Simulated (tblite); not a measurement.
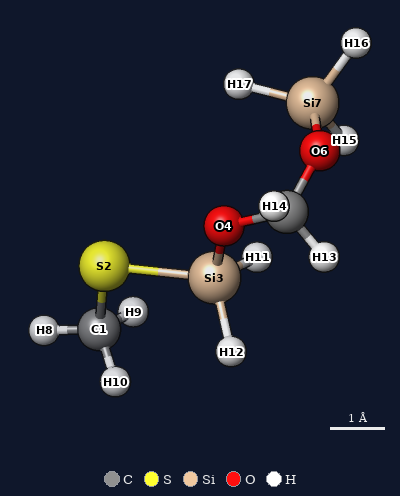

Fig. 1: The structure (ball-and-stick view, seen at a tilt; atoms are numbered from 1 in the order of the input).

C2H10O2SSi2: frequency calculation

C2H10O2SSi2, computed with GFN2-xTB harmonic vibrations, gas phase (tblite 0.8.0).

It belongs to a series of runs on one base structure; here: constitutional isomer.

### Input
```
{"job": {"kind": "ir", "xc": "GFN2-xTB", "basis": "xTB"}, "charge": 0, "multiplicity": 1}
C     -3.320893     1.096946     0.523584
S     -1.907215     0.461801     1.479347
Si    -0.819891    -0.369580    -0.134245
O      0.438467    -1.035897     0.627367
C      1.494309    -1.687631     0.033253
O      2.591269    -0.896492    -0.161999
Si     2.781990     0.719528    -0.220799
H     -4.005899     1.550239     1.231168
H     -2.977271     1.838900    -0.188398
H     -3.809332     0.278298     0.006857
H     -0.457339     0.672456    -1.093605
H     -1.609582    -1.397303    -0.816560
H      1.182917    -2.113144    -0.934917
H      1.786644    -2.511168     0.701707
H      2.187890     1.268574    -1.447305
H      4.235450     0.735703    -0.249883
H      2.201489     1.400801     0.933441
```

The first line tells a small driver script what to run in tblite; the rest is the geometry in Å.

Launched with:
```bash
OMP_NUM_THREADS=1 python <driver script> task.json out
```

### Output
```
mode    cm-1     km/mol
  1     -47.3      5.71
  2      26.9      3.30
  3      45.1      2.02
  4      87.0      1.05
  5     106.4      1.36
  6     117.1      0.08
  7     159.0      2.66
  8     167.4      1.15
  9     208.4      1.49
 10     236.8      4.91
 11     493.9     20.36
 12     518.9     72.30
 13     566.1     33.25
 14     603.2     54.15
 15     607.7     43.31
 16     658.7     85.30
 17     728.3      2.27
 18     734.7     50.08
 19     749.6    146.59
 20     758.6    492.01
 21     806.8    250.80
 22     820.7    180.97
 23     823.9    155.00
 24     834.9    216.18
 25     945.4      0.16
 26     958.8      6.10
 27    1084.3     36.33
 28    1129.1    506.08
 29    1170.4    233.99
 30    1268.4      5.83
 31    1322.6      1.82
 32    1381.6     10.92
 33    1455.9      4.71
 34    1460.7      8.98
 35    1495.6      2.95
 36    2193.0    282.39
 37    2222.3    341.72
 38    2272.8    154.35
 39    2277.6    205.32
 40    2343.1    274.74
 41    2842.7     76.05
 42    2900.6     59.29
 43    3043.2      5.60
 44    3046.7     10.30
 45    3067.0      0.83
```

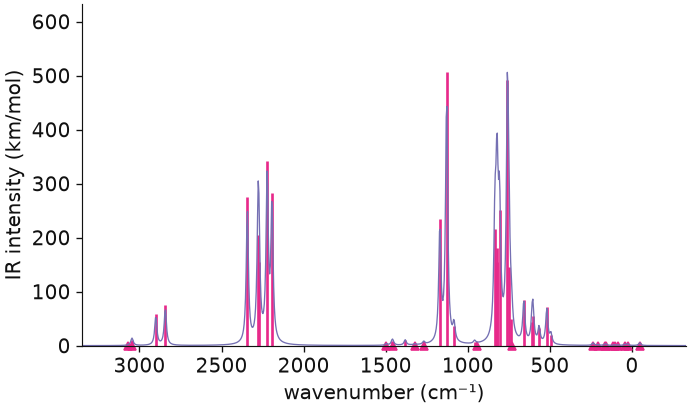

Fig. 2: Harmonic infrared spectrum, unscaled: sticks (degenerate modes added up, dark ones marked on the axis) with a Lorentzian envelope of 16 cm⁻¹ full width, scaled to the tallest stick; imaginary modes are drawn at negative wavenumbers. 45 modes from 47i to 3067 cm⁻¹, 1 imaginary beyond 8i (47i cm⁻¹): not a clean minimum; so soft a mode can be a shallow saddle, an incomplete relaxation or noise of the force constants. The strongest line is at 1129 cm⁻¹ (506 km/mol).

### Summary

```csv
quantity,value
outcome,converged
total energy,−662.6727 eV
zero-point energy,72.5390 kcal/mol
hardware,"1 CPU thread, shared host"
wall time,2.6 s
peak memory,0.18 GiB
```

Hardware: one thread of Intel Xeon at 2.5 GHz. The machine was shared with other jobs.
